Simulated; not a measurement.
# Neighbours in SbAs, shell by shell

SbAs (space group P4/nmm, No. 129); a = 5.031 Å and c = 3.718 Å. Cell and atoms were relaxed with PBEsol.

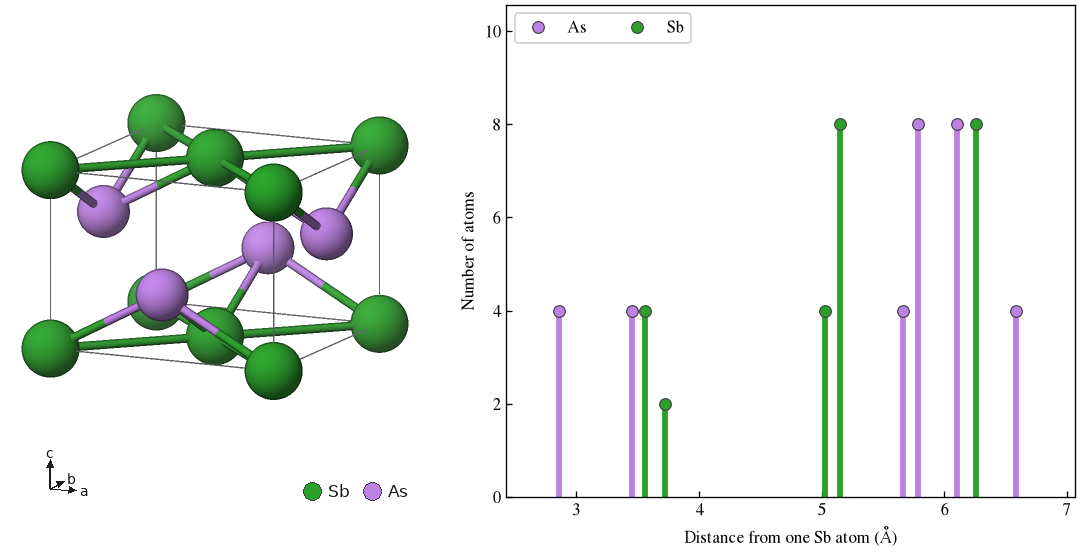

Counting outward from one Sb, the atoms come in shells: 4 As at 2.86 Å, 4 As at 3.45 Å, 4 Sb at 3.56 Å and 2 Sb at 3.72 Å. These are the distances at which a pair distribution function of the crystal peaks. The nearest other Sb atoms lie 3.56 Å away, 1.25 times as far as the first shell.

| distance (Å) | element | atoms |
| --- | --- | --- |
| 2.855 | As | 4 |
| 3.454 | As | 4 |
| 3.557 | Sb | 4 |
| 3.718 | Sb | 2 |
| 5.031 | Sb | 4 |
| 5.146 | Sb | 8 |
| 5.659 | As | 4 |
| 5.784 | As | 8 |
| 6.102 | As | 8 |
| 6.256 | Sb | 8 |
| 6.585 | As | 4 |

This arrangement was built for the calculation; it isn't taken from a measured crystal.

Measured cost: 34 s on 4 threads of Intel Xeon 6975P-C (Granite Rapids), shared host (cell relaxation, PBEsol, SbAs, 4 atoms, k-mesh 10×8×8, cutoff 420 eV).
